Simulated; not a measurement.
# 1T-SbSBr monolayer from above and from the side

1T-SbSBr monolayer; a = 3.933 Å in the plane. The picture shows the structure after relaxing the atoms with PBE with D3(BJ) dispersion.

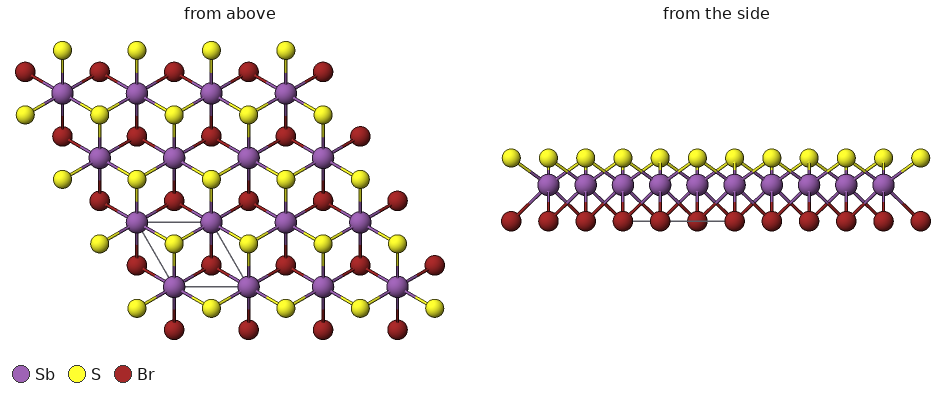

From bottom to top the planes hold Br, Sb, S, and the layer measures 3.34 Å from the lowest to the highest nuclei. Around each Sb lie three S and three Br, at the corners of a distorted octahedron, three at 2.68 Å and three at 2.97 Å. Seen from above, the upper and lower neighbours of Sb show at different places, turned by about 60°, which tells the octahedron from a prism.

Run time: 33 s on 4 threads of Arm Neoverse V1, shared host (relaxation of atoms, PBE-D3(BJ), SbSBr, 3 atoms, charge -0.133934, k-mesh 18×18×1, cutoff 420 eV).
